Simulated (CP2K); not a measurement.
# Urea: bond lengths and angles

Urea (CH₄N₂O), its geometry optimised with PBE in CP2K. Hydrogen atoms carry no label.

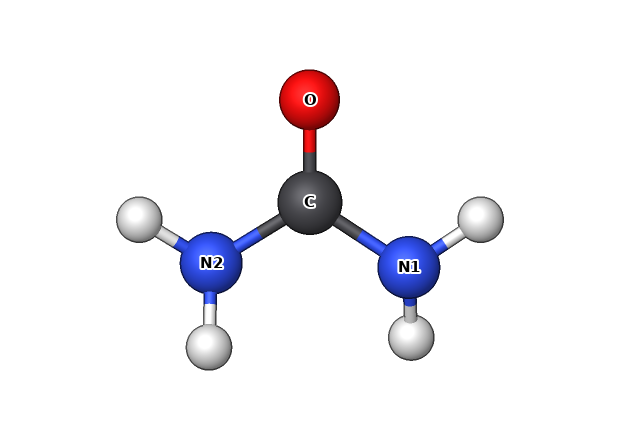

All atoms other than hydrogen lie in one plane, to within 0.01 Å. Among the bonds without hydrogen the shortest is a C–O bond with 1.232 Å, the longest an N–C bond with 1.393 Å.

| bond | length (Å) |
| --- | --- |
| N1–C | 1.393 |
| C–N2 | 1.392 |
| C–O | 1.232 |

```
  angle  degrees
N1–C–N2    114.4
 N1–C–O    122.9
 N2–C–O    122.6
```

Cost of the run (CP2K, relaxation, PBE, CH4N2O, 8 atoms, basis TZV2P-MOLOPT): 2 min of wall time on 2 threads of Arm Neoverse V1, shared host.
